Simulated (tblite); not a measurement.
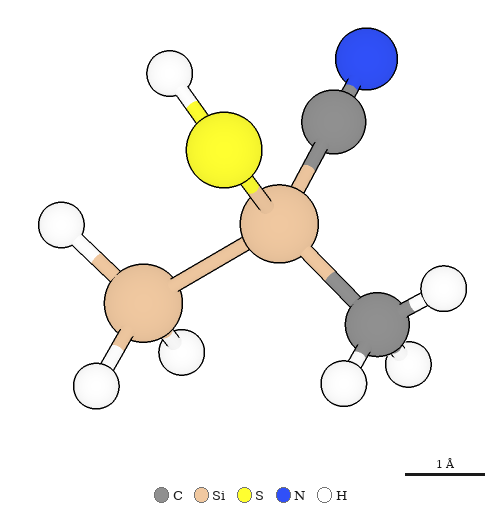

Starting structure of C₂H₇NSSi₂. Style: ball-and-stick. Shown at a tilt.

Level of theory: tblite, GFN2-xTB geometry optimisation, gas phase.

```xyz
13

C    -0.9862   -1.5749   -0.1938
Si   -0.4275    0.1720    0.0623
Si    1.8343    0.3105   -0.4082
S    -1.5732    1.4670   -1.2331
C    -0.6184    0.7319    1.8514
N    -0.7372    1.0851    2.9416
H    -0.8544   -1.8847   -1.2355
H    -2.0520   -1.6738    0.0486
H    -0.4405   -2.2766    0.4446
H     2.3013    1.7133   -0.2639
H     2.6095   -0.5660    0.4925
H     2.0775   -0.1296   -1.8077
H    -1.1375    2.6264   -0.7167
```

Predict the outcome.

Answer. H12 moves most after the best rigid fit: 0.18 Å. Largest moves by element: H 0.18 Å, N 0.15 Å, Si 0.14 Å, C 0.10 Å, S 0.08 Å. Some distances before and after: C1–Si2 1.852 → 1.900 Å, Si2–S4 2.160 → 2.185 Å, Si3–H10 1.486 → 1.464 Å, S4–H13 1.342 → 1.324 Å. Among the angles between lasting bonds that change: C1–Si2–Si3 108.9° → 117.5°, C1–Si2–C5 112.4° → 105.8°, S4–Si2–C5 109.7° → 103.6°. After 49 geometry steps the energy has fallen by 12.2 kJ/mol.

The structure at the end:

```xyz
13

C    -1.0719   -1.5937   -0.1535
Si   -0.3083    0.1356    0.0344
Si    1.9563    0.3688   -0.4535
S    -1.5914    1.4343   -1.1664
C    -0.6729    0.6651    1.7978
N    -0.8563    1.0267    2.8698
H    -0.9925   -1.9348   -1.1825
H    -2.1260   -1.5991    0.1143
H    -0.5626   -2.3161    0.4782
H     2.3979    1.7557   -0.2938
H     2.7290   -0.4807    0.4524
H     2.2309   -0.0412   -1.8320
H    -1.1365    2.5801   -0.6831
```

After the run, drawn alike:

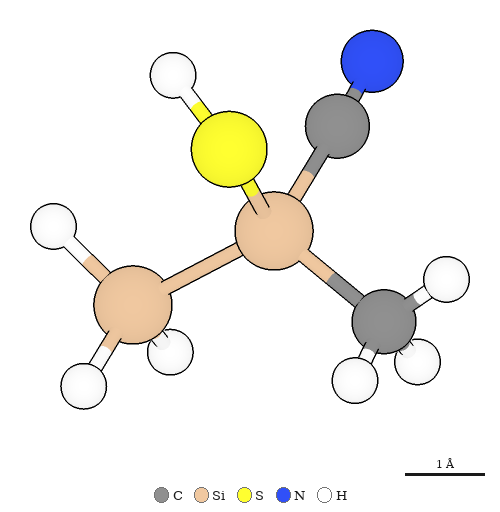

The GFN2-xTB geometry optimisation behind this (13 atoms in its input) took 0.58 s of wall time on one thread of Arm Neoverse N1, with a peak memory of 0.18 GiB. The host was shared with other jobs.
